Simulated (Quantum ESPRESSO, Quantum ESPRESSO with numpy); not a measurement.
# NaBeBr3 (invented, perovskite type): band edges, effective masses and transport, part 6 of 6

Aim: where do the bands of NaBeBr3 (invented, perovskite type) have their extrema, how heavy are electrons and holes, and what Seebeck coefficient follows?

Quantum ESPRESSO 7.5; DFT PBE, scalar-relativistic, plane waves, GBRV ultrasoft pseudopotentials.

So far. Step 6 (Bands along a path): On this path the gap is indirect, 0.98 eV, with the valence top at R and the conduction bottom at Γ. The least direct gap is 1.73 eV. Step 7 (Curvature at the band edges): The refined gap is 0.978 eV, within a few meV of the value on the ground-state mesh. The valence top is threefold here, which spin–orbit coupling would split.

### 8. Transport from the interpolated bands

Boltzmann transport with one relaxation time: doping only moves the chemical potential, and τ drops out of the Seebeck and Hall coefficients.

This step: DFT PBE, scalar-relativistic, plane waves, GBRV ultrasoft pseudopotentials (Quantum ESPRESSO with numpy post-processing).

This step gave:

```yaml
hole_density_of_states_mass_at_300_k: 5.11 m_e, all valleys
electron_density_of_states_mass_at_300_k: 0.294 m_e, all valleys; rough where light
gap_used: 0.9775 eV
```

Rigid bands, constant relaxation time; rows that the mesh does not resolve are left out; x, y and z agree. Transport, by row, the first 40 of 47 rows:

```
T (K)  doping (cm^-3, + holes)  mu - E_VBM (eV)  S x (uV/K)  sigma/tau x (1/(Ω m s))  kappa_e/tau x (W/(m K s))  S² sigma/tau x (W/(m K² s))  R_H, B along z (cm³/C)  Lorenz number (1e-8 V²/K²)  conductivity mass (m_e)  minority/majority carriers  mean S with tau ~ 1/DOS (uV/K)
  300                 -1.00e21            1.838       -14.6                  5.65e19                    4.09e14                      1.21e10                -0.00593                        2.42                    0.499                    3.80e-32                            -7.9
  300                 -3.00e20            1.421       -25.9                  1.92e19                    1.39e14                      1.28e10                 -0.0205                        2.42                    0.441                    1.30e-24                             -12
  300                 -1.00e20            1.213       -45.3                  7.44e18                    5.25e13                      1.53e10                 -0.0624                        2.35                    0.378                    1.20e-20                           -19.1
  300                 -3.00e19            1.086       -89.6                  2.51e18                    1.65e13                      2.02e10                  -0.209                        2.19                    0.337                    5.40e-18                           -59.8
  300                 -1.00e19            1.022      -153.9                  8.85e17                    5.34e12                      2.10e10                  -0.627                        2.01                    0.318                    2.00e-16                          -113.6
  300                 -3.00e18           0.9765      -244.5                  2.72e17                    1.55e12                      1.63e10                   -2.09                        1.89                     0.31                    3.80e-15                          -197.2
  300                 -1.00e18           0.9438      -335.1                  9.15e16                    5.10e11                      1.03e10                   -6.26                        1.86                    0.308                    4.00e-14                          -285.1
  300                 -1.00e17           0.8823      -531.5                  9.19e15                    5.06e10                       2.60e9                   -62.6                        1.84                    0.307                    4.40e-12                          -480.3
  300                  1.00e17           0.2061       882.7                  2.48e15                    1.12e10                       1.93e9                    51.4                        1.51                     1.14                    4.40e-12                           858.7
  300                  1.00e18           0.1465       684.3                  2.48e16                    1.12e11                      1.16e10                    5.14                        1.51                     1.14                    4.40e-14                           660.3
  300                  3.00e18           0.1181       589.6                  7.44e16                    3.37e11                      2.59e10                    1.71                        1.51                     1.14                    4.90e-15                           565.7
  300                  1.00e19           0.0867         486                  2.48e17                    1.12e12                      5.85e10                   0.514                        1.51                     1.14                    4.30e-16                           462.2
  300                  3.00e19           0.0576       391.4                  7.43e17                    3.39e12                      1.14e11                   0.171                        1.52                     1.14                    4.70e-17                           368.3
  300                  1.00e20           0.0241       288.3                  2.47e18                    1.15e13                      2.05e11                  0.0511                        1.55                     1.14                    3.90e-18                           266.8
  300                  3.00e20          -0.0112       195.7                  7.32e18                    3.58e13                      2.80e11                  0.0169                        1.63                     1.15                    3.30e-19                           177.9
  300                  1.00e21          -0.0677       102.3                  2.31e19                    1.32e14                      2.41e11                 0.00503                         1.9                     1.22                    1.10e-20                            90.6
  600                 -1.00e21            1.835         -27                  5.61e19                    8.06e14                      4.09e10                -0.00595                        2.39                    0.502                    2.80e-16                           -13.6
  600                 -3.00e20            1.414       -51.3                  1.91e19                    2.72e14                      5.01e10                 -0.0206                        2.38                    0.443                    3.20e-12                           -24.1
  600                 -1.00e20            1.201       -88.3                  7.27e18                    9.67e13                      5.67e10                 -0.0626                        2.22                    0.387                    5.90e-10                           -45.3
  600                 -3.00e19            1.064      -156.7                  2.40e18                    2.90e13                      5.88e10                   -0.21                        2.02                    0.353                     2.80e-8                          -109.3
  600                 -1.00e19           0.9815      -237.7                  8.29e17                    9.54e12                      4.68e10                   -0.63                        1.92                     0.34                     4.10e-7                            -187
  600                 -3.00e18           0.9096        -336                  2.52e17                    2.84e12                      2.85e10                    -2.1                        1.87                    0.335                     5.50e-6                          -283.3
  600                 -1.00e18             0.85      -429.1                  8.45e16                    9.45e11                      1.56e10                    -6.3                        1.86                    0.333                     5.20e-5                          -375.7
  600                 -1.00e17             0.73      -623.4                  8.53e15                    1.25e11                       3.31e9                   -62.4                        2.44                    0.332                      0.0053                          -572.5
  600                  1.00e17            0.459       910.8                  2.35e15                    1.31e11                       1.95e9                    43.2                        9.27                     1.21                      0.0053                           -30.3
  600                  1.00e18           0.3402       751.5                  2.29e16                    2.18e11                      1.29e10                    4.97                        1.58                     1.23                     5.40e-5                           715.2
  600                  3.00e18           0.2834       657.2                  6.87e16                    6.23e11                      2.97e10                    1.66                        1.51                     1.23                     6.00e-6                           637.4
  600                  1.00e19           0.2209       553.6                  2.29e17                    2.07e12                      7.02e10                   0.497                         1.5                     1.23                     5.30e-7                           535.6
  600                  3.00e19           0.1635         459                  6.86e17                    6.21e12                      1.45e11                   0.166                        1.51                     1.23                     5.90e-8                           441.3
  600                  1.00e20           0.0992       355.6                  2.28e18                    2.08e13                      2.88e11                  0.0496                        1.52                     1.24                     5.10e-9                           338.3
  600                  3.00e20           0.0366       261.9                  6.78e18                    6.37e13                      4.65e11                  0.0165                        1.57                     1.25                    5.00e-10                           245.4
  600                  1.00e21           -0.047       162.6                  2.19e19                    2.25e14                      5.78e11                 0.00484                        1.71                     1.29                    3.00e-11                             148
  900                 -3.00e20            1.403       -75.9                  1.89e19                    3.92e14                      1.09e11                 -0.0205                         2.3                    0.447                     5.60e-8                             -38
  900                 -1.00e20            1.181      -126.3                  7.07e18                    1.36e14                      1.13e11                 -0.0627                        2.13                    0.399                     2.90e-6                             -74
  900                 -3.00e19            1.026      -206.4                  2.28e18                    4.07e13                      9.71e10                   -0.21                        1.98                    0.371                     7.20e-5                            -150
  900                 -1.00e19           0.9214      -292.4                  7.81e17                    1.38e13                      6.68e10                  -0.631                        1.97                    0.361                     8.30e-4                          -234.9
  900                 -3.00e18           0.8215      -388.6                  2.40e17                    5.37e12                      3.62e10                   -2.07                        2.49                    0.357                        0.01                            -334
  900                 -1.00e18           0.7399      -448.5                  8.78e16                    5.11e12                      1.77e10                   -5.55                        6.47                        -                        0.08                          -420.6
  900                 -1.00e17            0.654      -329.6                  3.43e16                    9.93e12                       3.73e9                   -11.7                        32.1                        -                        0.72                          -508.8
  900                  1.00e17           0.6289        -196                  2.86e16                    1.17e13                       1.10e9                   -11.7                        45.5                        -                        0.72                          -530.5
```

Mean of the diagonal. Seebeck coefficient against p-type doping:

```
p-type doping (cm^-3)  300 K (μV/K)  600 K (μV/K)  900 K (μV/K)
               1.0e17           883           911          -196
               1.0e18           684           752           448
               3.0e18           590           657           643
               1.0e19           486           554           589
               3.0e19           391           459           499
               1.0e20           288           356           396
               3.0e20           196           262           302
               1.0e21           102           163           201
```

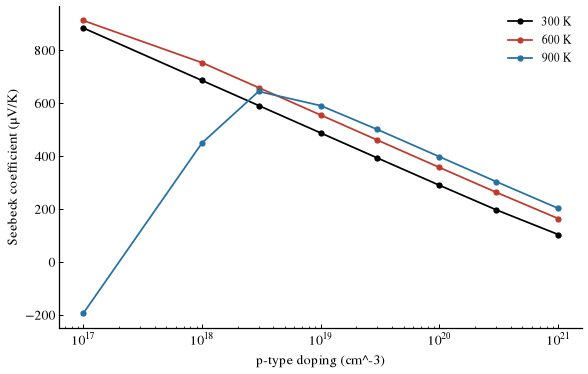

Seebeck coefficient, plotted against p-type doping.

The density of states has structure finer than the step of the table below, so its rows give means over 0.2 eV, whole bins alone (the curve runs from -1.5 to 2.46 eV). Peaks (eV: height): -1.48: 5.37, -1.00: 8.81, -0.90: 8.19, -0.76: 8.07, -0.48: 4.53, -0.42: 4.31, -0.38: 3.83.

Table of density of states by energy, zero at the valence-band maximum; means over each step:

```
energy (eV)  density of states (states/eV/cell)
       -1.4                                4.56
       -1.2                                4.42
       -1.0                                7.21
       -0.8                                7.14
       -0.6                                4.84
       -0.4                                3.26
       -0.2                                2.52
        0.0                               0.908
        0.2                                   0
        0.4                                   0
        0.6                                   0
        0.8                                   0
        1.0                              0.0200
        1.2                              0.0825
        1.4                               0.141
        1.6                               0.199
        1.8                               0.247
        2.0                               0.299
        2.2                               0.362
```

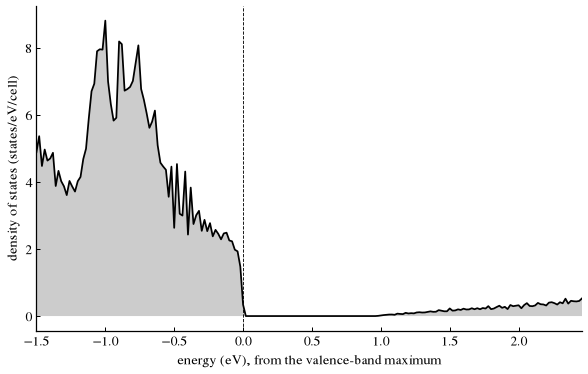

Density of states, plotted against energy.

The hot, lightly doped rows show conduction by both carriers. Its onset is set by the gap, which a semilocal level does not get right.

Settings: bands on 10×10×10 points, 416 star functions (5 a point), sums on 70×70×70; no shift of the gap.

The thermal density-of-states mass of electrons, 0.29 mₑ, agrees with 0.29 mₑ from the curvature and the valley count.

### 9. Outcome

```yaml
gap: 0.978 eV, indirect
valence_band_maximum: R
conduction_band_minimum: Γ
electron_masses_m: 0.291, 0.291, 0.291
hole_masses_along_100_from_the_top_branch_down_m: 29, 0.536, 0.536
hole_masses_along_111_from_the_top_branch_down_m: 1.37, 0.659, 0.659
seebeck_coefficient_at_300_k_n_type_1e19_cm_minus3_x_y_z: -154, -154, -154 µV/K
seebeck_coefficient_at_300_k_p_type_1e19_cm_minus3_x_y_z: 486, 486, 486 µV/K
```

What this shows: NaBeBr3 (invented, perovskite type) has an indirect gap of 0.98 eV at this level, from R to Γ, with conductivity masses of 0.29 mₑ (from the curvature) for electrons and 1.1 mₑ (thermal average) for holes. The conduction valley is nearly isotropic. The valence top is 3-fold degenerate, so holes have several branches whose masses depend on direction. Spin–orbit coupling, left out here, would split a branch off, which lowers the hole density of states and the p-type Seebeck coefficient. At 1e20 cm⁻³ and 300 K the power factor over τ is larger for holes, by a factor of 13; equal relaxation times are assumed, which favours heavy bands. At low doping and high temperature, carriers excited across this gap cut the Seebeck coefficient and raise the Lorenz number. Between 1e17 and 1e18 cm⁻³ the Seebeck coefficient of holes falls by 198 µV/K, the (k/e) ln 10 = 198 µV/K a decade of a non-degenerate gas. At 300 K and 1e18 cm⁻³ the holes give a Lorenz number of 1.51e-8 V²/K², against 1.86e-8 for one parabolic band: bands that are flat along one direction or narrow against kT pull it down (1.49e-8 in two dimensions). Semilocal functionals usually give gaps that are too small, and light masses that are too light along with them. Spin–orbit coupling is left out, which can shift and split bands of the heavier elements. The structure was built on a prototype and is not known to exist; its stability against other structures was not tested. A zone-centre mode is imaginary: this structure is unstable and would distort.

Measured cost of this study's runs, whether or not they are used above (Quantum ESPRESSO's pw.x, PBE, NaBeBr3, 5 atoms, cutoff 45 Ry), all on 4 MPI ranks of Intel Xeon 6975P-C (Granite Rapids), shared host:

| run | k-mesh | dense mesh | runs | wall time |
| --- | --- | --- | --- | --- |
| SCF | 4×4×4 | – | 1 | 6 s |
| cell relaxation | 6×6×6 | – | 1 | 43 s |
| SCF | 6×6×6 | – | 1 | 9.2 s |
| states at fixed density | 10×10×10 | 10×10×10 | 1 | 11 s |
| bands at fixed density | – | – | 2 | 11 to 25 s each |

Each time is that of one step. Some steps read the files of earlier runs, which need not all be listed here.

[Launcher and loader lines and one remark on files are left out of these logs.]

[Logs are printed without paths, hosts, clocks, repeated set-up lines and the standing remarks that a program may print on its own settings, such as how far it seeks lower states.]

[Hosts, paths, dates, database ids (printed as entryN), source tags and the programs' standing remarks are cut or masked in the printed files.]
